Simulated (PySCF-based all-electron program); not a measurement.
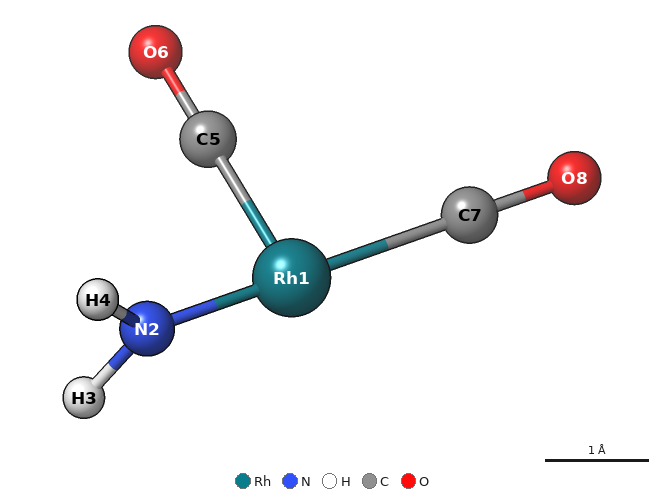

(Drawn from a calculation with PySCF-based all-electron program.)

The species is neutral and a spin singlet. Geometry: a fixed input geometry, not necessarily a minimum.

Give these bond angles: N2–Rh1–C5, N2–Rh1–C7, C5–Rh1–C7, Rh1–N2–H3, H3–N2–H4, Rh1–C5–O6, Rh1–C7–O8.

| angle | degrees |
| --- | --- |
| N2–Rh1–C5 | 90.0 |
| N2–Rh1–C7 | 180.0 |
| C5–Rh1–C7 | 90.0 |
| Rh1–N2–H3 | 127.5 |
| H3–N2–H4 | 105.0 |
| Rh1–C5–O6 | 180.0 |
| Rh1–C7–O8 | 180.0 |
